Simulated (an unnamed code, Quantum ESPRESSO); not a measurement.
# Are band offsets transitive? AlP, CuCl and Si

Method. Quantum ESPRESSO 7.5, LDA with GBRV files. Each pair is a 5 + 5 layer (110) superlattice with atoms on ideal cubic sites at the pair's mean lattice constant; bulk valence tops are placed on the mean potential of each half. An offset X/Y is the valence top of Y less that of X.

```
interface  a (Å)  valence offset (eV)
 AlP/CuCl  5.356               −0.048
  CuCl/Si  5.336               +0.615
```

**Question.** What is the offset AlP/Si, computed at a = 5.38 Å?

**Worked estimate.** If offsets were properties of the bulk crystals alone, they would add: −0.048 + (+0.615) = +0.567 eV.

**Check.** +0.919 eV; the sum misses by −0.352 eV. The rule fails by more than 0.15 eV here. The three lattice constants differ by up to 0.8 %, so strain shifts of the valence tops enter the miss along with interface dipoles.

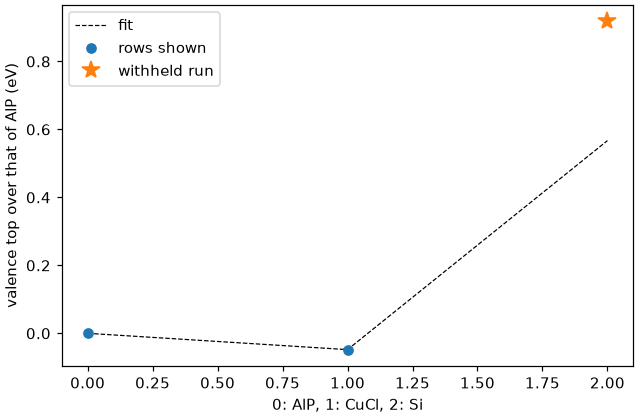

The rows shown, the fit and the withheld run.

Caveats: No interface relaxation, no spin-orbit coupling, thickness untested.

Measured cost of this study's runs, whether or not they are used above (LDA), on shared hosts:

| program | run | formula | atoms | k-mesh | cutoff | hardware | runs | wall time |
| --- | --- | --- | --- | --- | --- | --- | --- | --- |
| Quantum ESPRESSO's pw.x | SCF | AlP; CuCl; AlCuPCl | 4 to 20 | 6×8×1 to 6×8×8 | 40 Ry | 4 MPI ranks of Arm Neoverse V1 | 3 | 7.5 s to 14 min each |
| Quantum ESPRESSO's pw.x | bands at fixed density | AlP; CuCl | 4 | – | 40 Ry | 4 MPI ranks of Arm Neoverse V1 | 2 | 15 to 24 s each |
| Quantum ESPRESSO's average.x | – | AlP; CuCl; AlCuPCl | 4 to 20 | – | – | 1 thread of Arm Neoverse V1 | 3 | 0.47 to 0.55 s each |
| Quantum ESPRESSO's pw.x | SCF | CuCl; Si; CuSi2Cl | 4 to 20 | 6×8×1 to 6×8×8 | 40 Ry | 4 MPI ranks of Arm Neoverse V2 | 3 | 8.1 s to 13 min each |
| Quantum ESPRESSO's pw.x | bands at fixed density | CuCl; Si | 4 | – | 40 Ry | 4 MPI ranks of Arm Neoverse V2 | 2 | 8.6 to 20 s each |
| Quantum ESPRESSO's average.x | – | CuCl; Si; CuSi2Cl | 4 to 20 | – | – | 1 thread of Arm Neoverse V2 | 3 | 0.47 to 0.55 s each |
| Quantum ESPRESSO's pw.x | SCF | AlP; Si; AlSi2P | 4 to 20 | 6×8×1 to 6×8×8 | 40 Ry | 2 MPI ranks of Intel Xeon Platinum 8375C at 2.90GHz (Ice Lake) | 3 | 10 s to 2.9 min each |
| Quantum ESPRESSO's pw.x | bands at fixed density | AlP; Si | 4 | – | 40 Ry | 2 MPI ranks of Intel Xeon Platinum 8375C at 2.90GHz (Ice Lake) | 2 | 12 to 23 s each |
| Quantum ESPRESSO's average.x | – | AlP; Si; AlSi2P | 4 to 20 | – | – | 1 thread of Intel Xeon Platinum 8375C at 2.90GHz (Ice Lake) | 3 | 0.69 to 0.97 s each |

Each time is that of one step. Some steps read the files of earlier runs, which need not all be listed here.

[Logs are printed without paths, hosts, clocks, repeated set-up lines and the standing remarks that a program may print on its own settings, such as how far it seeks lower states.]
